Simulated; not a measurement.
# ReS: magnetic order and moments

This session on ReS sets out to find which magnetic order is lowest.

Computed with an electronic-structure code (DFT PBEsol, scalar-relativistic, plane waves, PAW for the base; runs at other levels say so in their headings and inputs, unless a step's input says otherwise).

### Step 1. The structure to begin with

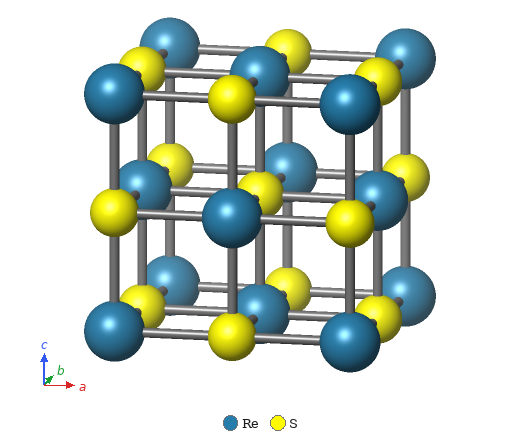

The starting structure, seen slightly off an axis (rhenium blue, sulfur yellow). Atoms on the faces are drawn again on the opposite ones. The cell drawn here is the conventional one.

Structure file:

```
CELL_PARAMETERS angstrom
0.00000 2.43311 2.43311
2.43311 0.00000 2.43311
2.43311 2.43311 0.00000
ATOMIC_POSITIONS crystal
Re 0.00000 0.00000 0.00000
S 0.50000 0.50000 0.50000
```

It is the result of an earlier relaxation at this level (volume 14.40 Å³/atom; gap on the mesh: none (metal)).

This is a hypothetical structure, made by putting the elements on a prototype's sites.

### Step 2. Start: no spin polarisation, with r2SCAN

Contents of input.yaml:

```yaml
crystal:
  lattice:
    - [0.0, 2.4331075965, 2.4331075965]
    - [2.4331075965, 0.0, 2.4331075965]
    - [2.4331075965, 2.4331075965, 0.0]
  atoms:
    - { symbol: Re, position: [0.0, 0.0, 0.0] }
    - { symbol: S, position: [0.5, 0.5, 0.5] }
basis:
  ecutwfc: 500
kpoints:
  mp_grid: { grid: [14, 14, 14] }
hamiltonian:
  xc: r2scan
scf:
  occupations: { method: gaussian, width: 0.1 }
  lower_state_search: "off"
output:
  forces: true
  stress: true
  eigenvalues: true
  write_density: true
  write_potential: true
  elf: true
  volumetric_format: npy
```

Command:

```
$ dft run input.yaml --threads 1 --pin off --max-ram 2560MiB --backend cpu --events-out ev --progress --plain --runs-dir out
```

The program printed:

```text
Warning: RAYON_NUM_THREADS=1 ignored (pool sized by the plan → 1); use --threads N
Engine: dft, x86_64-unknown-linux-gnu
Pseudopotentials: kind: paw
Pseudopotential: Re, paw, valence charge 15, recommended cutoff 500 eV (meta_gga), Re.paw
Pseudopotential: S, paw, valence charge 6, recommended cutoff 500 eV (meta_gga), S.paw
Functional definition: r2SCAN
  parameter k0 = 0.174
  parameter k1 = 0.065
  parameter a1 = 4.9479
  exchange = r2scan_x(k0 = k0, k1 = k1, a1 = a1)
  correlation = r2scan_c
Crystal: 2 atoms, lattice volume = 28.808 Å³
Basis set: ecut = 500 eV, 725 PW (Γ), exchange–correlation on 108×108×108 points (64 copies of the dense FFT grid, shifted against one another)
Bands: 15, of which v1, the nominal top of the filled ones, is band 11 counted from 1 (10 counted from 0)
Symmetry: 48 space group operations
Space group: Fm-3m (ITA 225), of the structure as read, at distance tolerance 3.1e-5 Å
k-points: 104 of 2744
Non-local potential: Re, projectors of the file, l = 0: 3, l = 1: 2, l = 2: 2, l = 3: 1
Non-local potential: S, projectors of the file, l = 0: 2, l = 1: 2, l = 2: 2
PAW form: soft (Blöchl's): semilocal exchange-correlation on the pseudo side does not see the compensation charge
PAW frozen core: Re, regenerated for the run's functional (the file was generated under x = pbe(κ = 0.804, μ = 0.2195149727645171), c = pbe(β = 0.06672455060314922))
PAW frozen core: S, regenerated for the run's functional (the file was generated under x = pbe(κ = 0.804, μ = 0.2195149727645171), c = pbe(β = 0.06672455060314922))
PAW one-centre angular grid: Re, 590 points (default); XC on 160 Gauss nodes
PAW one-centre angular grid: S, 302 points (default); XC on 160 Gauss nodes
Initial density: superposition of atomic densities (neutral atoms: chi_scale 0, normalization atom), corrected by the library's trained network
Initial wavefunctions: pseudopotential atomic-orbital guess
Functional: x = r2scan, c = r2scan; τ floored in thin density (d = 2e-4 eV/Å³)
SCF iter   1: F=-11784.569633 eV  HF=-11784.533738 eV  |F-HF|=3.59e-2  |Δ(HF+E_count)|=         —  Δρ=1.06e-2  dr2=4.34e-2  dr2_τ=7.28e-2  ethr=1.77e-3  ⟨swp⟩=5.3  Hψ=9535  notcnv=0
preconditioner: auto → Kerker (q_TF=auto, 2.588 Å⁻¹)  [metal: Δε(μ)=0.008 eV  Ē_g=10.328 eV  σ=0.100 eV  W_gap=0.05  n_scr=14 (ndim 8)  ℏωp=24.9 eV  f_vac=0.000  D(μ)=3.49/eV (n_scr^D=58)]
SCF iter   2: F=-11784.599561 eV  HF=-11784.599799 eV  |F-HF|=2.38e-4  |Δ(HF+E_count)|=   6.61e-2  Δρ=4.51e-3  dr2=4.12e-3  dr2_τ=1.57e-3  ethr=2.06e-4  ⟨swp⟩=3.0  Hψ=3908  notcnv=0  defer=4
SCF iter   3: F=-11784.600888 eV  HF=-11784.600583 eV  |F-HF|=3.05e-4  |Δ(HF+E_count)|=   7.84e-4  Δρ=2.02e-3  dr2=7.24e-4  dr2_τ=3.89e-5  ethr=1.96e-5  ⟨swp⟩=2.9  Hψ=3011  notcnv=0  defer=4
SCF iter   4: F=-11784.600958 eV  HF=-11784.600965 eV  |F-HF|=7.37e-6  |Δ(HF+E_count)|=   3.82e-4  Δρ=4.94e-4  dr2=7.36e-5  dr2_τ=5.47e-6  ethr=3.45e-6  ⟨swp⟩=2.1  Hψ=2772  notcnv=0  defer=4
SCF iter   5: F=-11784.600972 eV  HF=-11784.600972 eV  |F-HF|=3.31e-7  |Δ(HF+E_count)|=   6.59e-6  Δρ=1.25e-4  dr2=4.73e-6  dr2_τ=1.54e-7  ethr=3.50e-7  ⟨swp⟩=2.1  Hψ=2042  notcnv=0  defer=4
SCF iter   6: F=-11784.600973 eV  HF=-11784.600973 eV  |F-HF|=4.74e-8  |Δ(HF+E_count)|=   1.22e-6  Δρ=2.10e-5  dr2=5.69e-8  dr2_τ=9.95e-9  ethr=4.76e-10  ⟨swp⟩=7.4  Hψ=10843  notcnv=0
SCF 1 converged in 6 iterations: F = -11784.600973 eV  dr2 = 5.69e-8
SCF converged after 6 iterations
Free energy (F): -11784.600973 eV
Harris-Foulkes:  -11784.600973 eV  (|F-HF|=4.74e-8)
Internal energy: -11784.584488 eV  (E = F + TS)
E sigma→0 (E₀):  -11784.592731 eV
Entropy (-TS):   -0.016485 eV (-8.243 meV/atom)
Fermi energy:    18.664712 eV
--- Per-component energies (eV) ---
  E_band       = -116.087916
  E_kinetic    = 655.181196
  E_local      = -1071.529934  (includes V_loc(G=0)·N_el)
  E_nonlocal   = 81.998368
  E_hartree    = 389.814686
  E_xc         = -478.394946
  E_vxc        = -435.166740  (∫ρ·V_xc dr)
  E_paw        = -9300.350561  (= ΣΔE_a)
  E_vpaw       = -148.362240  (= ΣTr[D̂ρ^β])
  E_aug_tail   = -0.000036  (compensation charges beyond the density's cutoff)
  E_vtau       = 22.159769  (kinetic-family band-sum trace: ∫τ·v_τ [+ j·A + Jᵃ·Aᵃ] dr)
  E_ewald      = -2060.722624
  E_core_change = -0.580637  (= ΣΔE_core)
  E_smearing   = -0.016485  (= −TS)
  E_closure    = 0.000000  (closes the sum)
  Σ components = -11784.600973   (vs F -11784.600973, Δ=0.00e0)
--- Forces (eV/Å), atoms counted from 1 ---
  atom   1  Re    -0.00000000     0.00000000     0.00000000
  atom   2  S      0.00000000    -0.00000000     0.00000000
  max |Σ_I F_I| component: 3.75e-30 eV/Å
--- Stress (GPa, compression-positive) ---
        5.008723       0.000000       0.000000
        0.000000       5.008723       0.000000
        0.000000       0.000000       5.008723
  P = ⅓ Tr σ = 5.0087 GPa (50.087 kbar)
--- Band table (eV; the first three rows and the last of 104) ---
  k-point 0: bands = ["-63.4590", "-24.8035", "-24.8035", "-24.8035", "0.5649", "15.2959", "15.2959", "15.2959", "15.5143", "15.5143", "15.5143", "16.0140", "16.0140", "22.0625", "28.2663"]
  k-point 1: bands = ["-63.4587", "-24.8116", "-24.8045", "-24.8045", "0.6555", "14.3774", "14.4673", "14.4673", "15.6688", "15.6688", "16.1140", "16.9143", "16.9143", "22.4472", "28.4115"]
  k-point 2: bands = ["-63.4579", "-24.8340", "-24.8071", "-24.8071", "0.9205", "13.1450", "13.5378", "13.5378", "15.9540", "15.9540", "16.5673", "18.2252", "18.2252", "23.4009", "28.4688"]
  k-point 103: bands = ["-63.4512", "-24.9099", "-24.8919", "-24.8635", "2.6875", "11.1261", "11.2528", "11.5628", "17.0497", "18.0881", "18.3458", "19.1449", "19.9286", "25.8675", "27.9413"]
```

It took 3.8 s on 1 thread of Intel Xeon 6975P-C (Granite Rapids), shared host; peak memory 0.46 GiB.

The maps below are laid out on this run's own conventional cell (a, b, c = 4.866, 4.866, 4.866 Å).

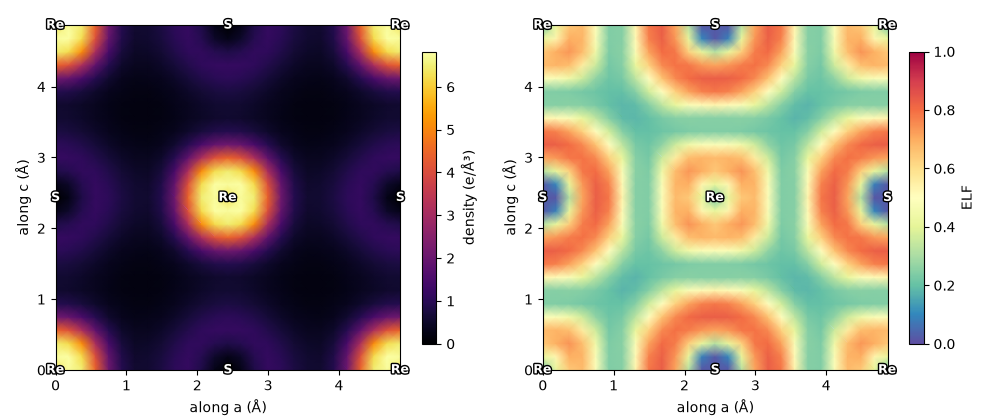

Density (left) and ELF (right) in a lattice plane of the grid's cell (edges 4.87 and 4.87 Å, at 0.000 of the third edge), which holds Re and S. Only atoms in the plane are labelled. Both are smooth fields of the valence electrons: close to the nuclei they are not physical.

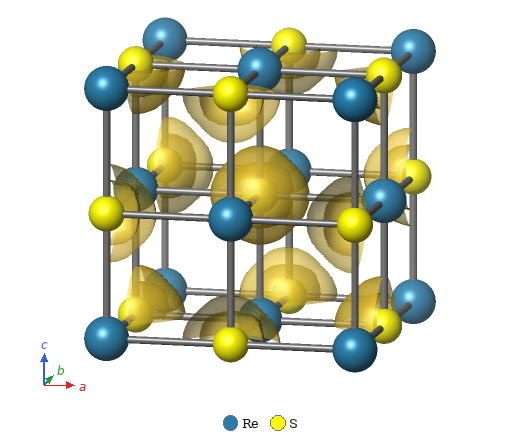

Surface of ELF = 0.77, drawn in one cell.

Maxima of ELF outside the ion cores: 0.83 in the shell around S, 0.7 Å from S.

Result: -5892.2964 eV/atom at zero smearing, pressure 5.01 GPa and no gap on the mesh.

### Step 3. Start: large parallel starting moments, with r2SCAN

Changes to input.yaml since step 2:

```diff
@@ -6,3 +6,3 @@
   atoms:
-    - { symbol: Re, position: [0.0, 0.0, 0.0] }
+    - { symbol: Re, position: [0.0, 0.0, 0.0], spin: 3.5 }
     - { symbol: S, position: [0.5, 0.5, 0.5] }
@@ -21,5 +21,4 @@
   eigenvalues: true
-  write_density: true
-  write_potential: true
-  elf: true
-  volumetric_format: npy
+  populations: true
+magnetization:
+  spin_polarized: true
```

Command:

```
$ dft run input.yaml --threads 1 --pin off --max-ram 2560MiB --backend cpu --events-out ev --progress --plain --runs-dir out
```

The program printed:

```text
Warning: RAYON_NUM_THREADS=1 ignored (pool sized by the plan → 1); use --threads N
Engine: dft, x86_64-unknown-linux-gnu
Pseudopotentials: kind: paw
Pseudopotential: Re, paw, valence charge 15, recommended cutoff 500 eV (meta_gga), Re.paw
Pseudopotential: S, paw, valence charge 6, recommended cutoff 500 eV (meta_gga), S.paw
Functional definition: r2SCAN
  parameter k0 = 0.174
  parameter k1 = 0.065
  parameter a1 = 4.9479
  exchange = r2scan_x(k0 = k0, k1 = k1, a1 = a1)
  correlation = r2scan_c
Crystal: 2 atoms, lattice volume = 28.808 Å³
Basis set: ecut = 500 eV, 725 PW (Γ), exchange–correlation on 108×108×108 points (64 copies of the dense FFT grid, shifted against one another)
Bands: 17, of which v1, the nominal top of the filled ones, is band 11 counted from 1 (10 counted from 0)
Symmetry: 48 space group operations
Space group: Fm-3m (ITA 225), of the structure as read, at distance tolerance 3.1e-5 Å
Magnetic group: BNS 225.116 (UNI 1618), of the structure as read, at distance tolerance 3.1e-5 Å
k-points: 104 of 2744
Non-local potential: Re, projectors of the file, l = 0: 3, l = 1: 2, l = 2: 2, l = 3: 1
Non-local potential: S, projectors of the file, l = 0: 2, l = 1: 2, l = 2: 2
PAW form: soft (Blöchl's): semilocal exchange-correlation on the pseudo side does not see the compensation charge
PAW frozen core: Re, regenerated for the run's functional (the file was generated under x = pbe(κ = 0.804, μ = 0.2195149727645171), c = pbe(β = 0.06672455060314922))
PAW frozen core: S, regenerated for the run's functional (the file was generated under x = pbe(κ = 0.804, μ = 0.2195149727645171), c = pbe(β = 0.06672455060314922))
PAW one-centre angular grid: Re, 590 points (default); XC on 160 Gauss nodes
PAW one-centre angular grid: S, 302 points (default); XC on 160 Gauss nodes
Initial density: superposition of atomic densities (chi_scale 0.1, normalization cell)
Starting moments: Σ|m| = 3.5 μB on 1 of 2 sites
Initial wavefunctions: pseudopotential atomic-orbital guess
Functional: x = r2scan, c = r2scan; τ floored in thin density (d = 2e-4 eV/Å³)
iter 1 solved again at ethr=5.33e-4 eV; its pass at ethr=3.10e-3 eV (dr2=1.12e-1 eV) is discarded
SCF iter   1: F=-11784.613303 eV  HF=-11784.207827 eV  |F-HF|=4.05e-1  |Δ(HF+E_count)|=         —  Δρ=3.64e-2 (↑3.64e-2 ↓3.26e-2)  dr2=1.11e-1  dr2_τ=6.17e-2  dr2_m=2.32e-1  M=2.382 μB ∫|m|=2.400 μB  β_m=0.94  ethr=5.33e-4  ⟨swp⟩=1.0  Hψ=26927  notcnv=0
Mixer restart at iter 1: flushing history
preconditioner: auto → Kerker (q_TF=auto, 2.588 Å⁻¹)  [metal: Δε(μ)=0.022 eV  Ē_g=12.572 eV  σ=0.100 eV  W_gap=0.12  n_scr=14 (ndim 8)  ℏωp=24.9 eV  f_vac=0.000  D(μ)=1.34/eV (n_scr^D=14)]
spin=Collinear: Kerker preconditioning applied to the charge; magnetization (m = ρ↑ − ρ↓) channel mixes plain (no charge-response kernel on spin).
spin-set hold released at iteration 1 (the charge has settled, or the pull on large starting moments outlasts its swing): the magnetisation degrees of freedom join the quasi-Newton model from the next iteration; the mixer history was flushed
SCF iter   2: F=-11784.727058 eV  HF=-11784.636229 eV  |F-HF|=9.08e-2  |Δ(HF+E_count)|=   4.28e-1  Δρ=1.98e-2 (↑1.98e-2 ↓1.65e-2)  dr2=7.67e-2  dr2_τ=4.44e-3  dr2_m=3.13e-2  M=2.089 μB ∫|m|=2.118 μB  β_m=1.20  ethr=5.27e-4  ⟨swp⟩=2.5  Hψ=7800  notcnv=0  κ⁻¹=1.0e0(r=1)
SCF iter   3: F=-11784.756122 eV  HF=-11784.719545 eV  |F-HF|=3.66e-2  |Δ(HF+E_count)|=   8.33e-2  Δρ=9.58e-3 (↑9.58e-3 ↓9.53e-3)  dr2=3.60e-2  dr2_τ=5.87e-4  dr2_m=3.54e-4  M=1.931 μB ∫|m|=1.952 μB  β_m=1.20  ethr=3.65e-4  ⟨swp⟩=3.0  Hψ=8256  notcnv=0  defer=59  κ⁻¹=5.5e-2(r=2)
SCF iter   4: F=-11784.759883 eV  HF=-11784.752077 eV  |F-HF|=7.81e-3  |Δ(HF+E_count)|=   3.25e-2  Δρ=4.32e-3 (↑3.95e-3 ↓4.32e-3)  dr2=9.50e-3  dr2_τ=1.55e-4  dr2_m=1.88e-4  M=1.877 μB ∫|m|=1.890 μB  β_m=1.20  ethr=1.72e-4  ⟨swp⟩=2.4  Hψ=6515  notcnv=0  defer=75  κ⁻¹=1.4e-2(r=3)
SCF iter   5: F=-11784.760518 eV  HF=-11784.760048 eV  |F-HF|=4.70e-4  |Δ(HF+E_count)|=   7.97e-3  Δρ=1.42e-3 (↑1.42e-3 ↓1.24e-3)  dr2=1.33e-3  dr2_τ=2.77e-5  dr2_m=8.29e-5  M=1.860 μB ∫|m|=1.872 μB  β_m=1.20  ethr=4.52e-5  ⟨swp⟩=2.4  Hψ=6327  notcnv=0  defer=75  κ⁻¹=3.8e-3(r=4)
SCF iter   6: F=-11784.760872 eV  HF=-11784.760396 eV  |F-HF|=4.76e-4  |Δ(HF+E_count)|=   3.47e-4  Δρ=9.07e-4 (↑8.55e-4 ↓9.07e-4)  dr2=4.33e-4  dr2_τ=6.47e-6  dr2_m=1.42e-6  M=1.874 μB ∫|m|=1.886 μB  β_m=1.20  ethr=6.36e-6  ⟨swp⟩=2.4  Hψ=5739  notcnv=0  defer=75  κ⁻¹=9.6e-4(r=5)
SCF iter   7: F=-11784.760940 eV  HF=-11784.760781 eV  |F-HF|=1.58e-4  |Δ(HF+E_count)|=   3.86e-4  Δρ=5.33e-4 (↑4.48e-4 ↓5.33e-4)  dr2=1.28e-4  dr2_τ=2.88e-6  dr2_m=3.84e-6  M=1.878 μB ∫|m|=1.891 μB  β_m=1.20  ethr=2.06e-6  ⟨swp⟩=2.1  Hψ=5369  notcnv=0  defer=75  κ⁻¹=1.3e-4(r=6)
SCF iter   8: F=-11784.760959 eV  HF=-11784.760955 eV  |F-HF|=3.99e-6  |Δ(HF+E_count)|=   1.74e-4  Δρ=2.16e-4 (↑2.16e-4 ↓1.96e-4)  dr2=3.34e-5  dr2_τ=3.96e-7  dr2_m=4.43e-7  M=1.875 μB ∫|m|=1.887 μB  β_m=1.20  ethr=6.07e-7  ⟨swp⟩=2.4  Hψ=6015  notcnv=0  defer=75  κ⁻¹=5.9e-5(r=7)
SCF iter   9: F=-11784.760972 eV  HF=-11784.760964 eV  |F-HF|=8.56e-6  |Δ(HF+E_count)|=   8.77e-6  Δρ=8.02e-5 (↑7.36e-5 ↓8.02e-5)  dr2=1.15e-6  dr2_τ=1.74e-7  dr2_m=8.56e-7  M=1.875 μB ∫|m|=1.887 μB  β_m=1.20  ethr=1.59e-7  ⟨swp⟩=2.1  Hψ=4993  notcnv=0  defer=75  κ⁻¹=1.0e-5(r=8)
SCF iter  10: F=-11784.760973 eV  HF=-11784.760971 eV  |F-HF|=2.21e-6  |Δ(HF+E_count)|=   7.30e-6  Δρ=3.85e-5 (↑3.85e-5 ↓3.73e-5)  dr2=5.29e-7  dr2_τ=1.48e-8  dr2_m=4.01e-9  M=1.876 μB ∫|m|=1.889 μB  β_m=1.20  ethr=5.46e-9  ⟨swp⟩=2.0  Hψ=5547  notcnv=0  defer=75  κ⁻¹=2.9e-6(r=8)
SCF iter  11: F=-11784.760973 eV  HF=-11784.760973 eV  |F-HF|=3.77e-7  |Δ(HF+E_count)|=   1.95e-6  Δρ=2.15e-5 (↑2.15e-5 ↓2.04e-5)  dr2=1.57e-7  dr2_τ=7.21e-9  dr2_m=2.51e-8  M=1.876 μB ∫|m|=1.889 μB  β_m=1.20  ethr=2.52e-9  ⟨swp⟩=2.1  Hψ=5062  notcnv=0  defer=75  κ⁻¹=3.5e-6(r=8)
SCF iter  12: F=-11784.760974 eV  HF=-11784.760973 eV  |F-HF|=2.19e-8  |Δ(HF+E_count)|=   4.53e-7  Δρ=6.40e-6 (↑6.40e-6 ↓4.88e-6)  dr2=2.08e-8  dr2_τ=4.32e-10  dr2_m=9.88e-10  M=1.876 μB ∫|m|=1.888 μB  ethr=4.76e-10  ⟨swp⟩=6.3  Hψ=14906  notcnv=0
SCF 1 converged in 12 iterations: F = -11784.760974 eV  dr2 = 2.08e-8
this state was not tested for a lower state beside it, because the mixer in use, unlike msr1, does not test its closes by its own steps (another_mixer; see scf.mixing.algorithm and scf.lower_state_search)
SCF converged after 12 iterations
Magnetization: 1.8760 μB (11.4380 up, 9.5620 down)
Absolute magnetization: 1.8882 μB (∫|ρ↑−ρ↓|, with the PAW one-centre terms)
Spin contamination: 0.0162 ħ² per cell (⟨S²⟩ above its minimum at these occupations)
Per-site moments (μB) at R_I (Å): [(1.3538789878994353, 1.00365688355625), (0.07253992359230811, 1.00365688355625)]
Free energy (F): -11784.760974 eV
Harris-Foulkes:  -11784.760973 eV  (|F-HF|=2.19e-8)
Internal energy: -11784.754481 eV  (E = F + TS)
E sigma→0 (E₀):  -11784.757727 eV
Entropy (-TS):   -0.006492 eV (-3.246 meV/atom)
Fermi energy:    18.704784 eV
--- Per-component energies (eV) ---
  E_band       = -115.340003
  E_kinetic    = 657.120612
  E_local      = -1073.920929  (includes V_loc(G=0)·N_el)
  E_nonlocal   = 82.350219
  E_hartree    = 391.210039
  E_xc         = -479.518071
  E_vxc        = -436.911165  (∫ρ·V_xc dr)
  E_paw        = -9300.693054  (= ΣΔE_a)
  E_vpaw       = -148.760045  (= ΣTr[D̂ρ^β])
  E_aug_tail   = -0.000036  (compensation charges beyond the density's cutoff)
  E_vtau       = 22.359887  (kinetic-family band-sum trace: ∫τ·v_τ [+ j·A + Jᵃ·Aᵃ] dr)
  E_ewald      = -2060.722624
  E_core_change = -0.580637  (= ΣΔE_core)
  E_smearing   = -0.006492  (= −TS)
  E_closure    = 0.000000  (closes the sum)
  Σ components = -11784.760974   (vs F -11784.760974, Δ=0.00e0)
--- Forces (eV/Å), atoms counted from 1 ---
  atom   1  Re    -0.00000000     0.00000000    -0.00000000
  atom   2  S      0.00000000    -0.00000000    -0.00000000
  max |Σ_I F_I| component: 3.94e-30 eV/Å
--- Stress (GPa, compression-positive) ---
       13.026727       0.000000       0.000000
        0.000000      13.026727      -0.000000
        0.000000       0.000000      13.026727
  P = ⅓ Tr σ = 13.0267 GPa (130.267 kbar)
--- Band table (eV; the first three rows and the last of 208) ---
  k-point 0 ↑: bands = ["-63.7780", "-25.2991", "-25.2991", "-25.2991", "0.5090", "14.8183", "14.8183", "14.8183", "15.2531", "15.2531", "15.2531", "15.6970", "15.6970", "21.6906", "28.0024", "31.9603", "31.9603"]
  k-point 1 ↑: bands = ["-63.7777", "-25.3071", "-25.3000", "-25.3000", "0.6005", "14.0649", "14.2623", "14.2623", "15.0413", "15.0413", "15.6750", "16.6858", "16.6858", "22.0887", "28.1371", "31.4728", "31.6773"]
  k-point 2 ↑: bands = ["-63.7769", "-25.3294", "-25.3027", "-25.3027", "0.8679", "12.8939", "13.3476", "13.3476", "15.2932", "15.2932", "16.0457", "17.9995", "17.9995", "23.0645", "28.1615", "30.8156", "30.8156"]
  k-point 103 ↓: bands = ["-62.8494", "-24.1362", "-24.1180", "-24.0895", "2.7775", "11.3277", "11.3882", "11.7483", "17.7700", "18.8738", "18.9831", "20.3530", "20.4379", "26.3166", "28.2605", "28.6647", "29.5403"]
--- Löwdin populations: 2 sites ---
  site symbol       q [e]    m [muB]
     0     Re     14.7522     1.8159
     1      S      6.0289     0.0652
  spilling = 0.010424 (of n_electrons = 21.000000)
```

It took 9.9 s on 1 thread of Intel Xeon 6975P-C (Granite Rapids), shared host; peak memory 0.5 GiB.

This run gives -5892.3789 eV/atom at zero smearing, pressure 13.03 GPa and no gap on the mesh. Site moments in spheres: Re +1.35, S +0.07 μB; cell moment 1.88 μB. The log warns that the state wasn't tested for a lower one.

### Step 4. Which state is lowest with r2SCAN

All runs keep the base geometry. Energies are extrapolated to zero smearing. The moments by site are integrated in spheres around the atoms, sized by the neighbour distance.

| start | ends | energy above the lowest (meV/atom) | site moments (μB) | gap on the mesh (eV) | pressure (GPa) | CPU time |
| --- | --- | --- | --- | --- | --- | --- |
| large parallel starting moments | ferromagnetic | 0.00 | Re +1.35, S +0.07 | metal | 13.0 | 9.9 s |
| no spin | non-magnetic (imposed) | 82.5 | none | metal | 5.0 | 3.8 s |

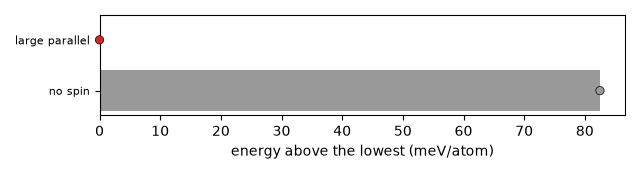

Energy of the state reached from each start; grey ends non-magnetic, red ferromagnetic, blue antiferromagnetic, green ferrimagnetic.

[end of part 1 of 2]
